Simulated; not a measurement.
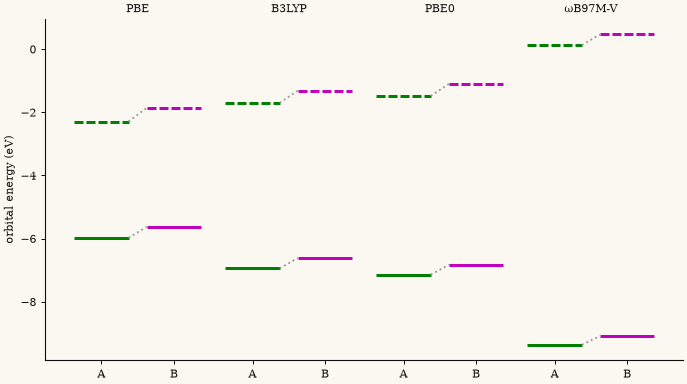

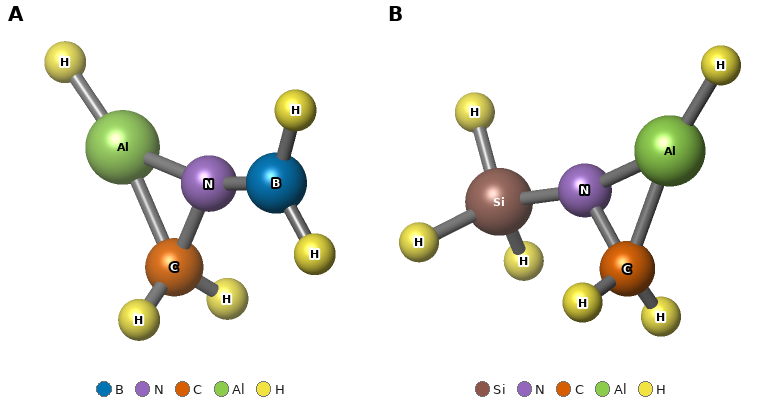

One change: A, CH₅AlBN (SMILES B[N]1[CH2][AlH]1), becomes B, CH₆AlNSi (SMILES [SiH3][N]1[CH2][AlH]1). BH₂ on N is replaced by SiH₃. HOMO (solid) and LUMO (dashed) computed in def2-TZVPP at PBE0-D4/def2-TZVP geometries, both minima by their frequencies, gas phase. Empty levels above zero depend strongly on the basis.

What does the change do to HOMO and LUMO?

PBE: the HOMO rises by 0.35 eV, the LUMO rises by 0.44 eV, and the separation goes from 3.69 to 3.77 eV. B3LYP: the HOMO rises by 0.33 eV, the LUMO rises by 0.39 eV, and the separation goes from 5.24 to 5.30 eV. PBE0: the HOMO rises by 0.31 eV, the LUMO rises by 0.38 eV, and the separation goes from 5.66 to 5.73 eV. ωB97M-V: the HOMO rises by 0.28 eV, the LUMO rises by 0.33 eV, and the separation goes from 9.49 to 9.55 eV.

Do the functionals agree on the effect?

They agree on the direction for both levels; the HOMO shift lies between 0.28 and 0.35 eV and the LUMO shift between 0.33 and 0.44 eV, while the separations themselves differ by up to 5.8 eV between functionals.
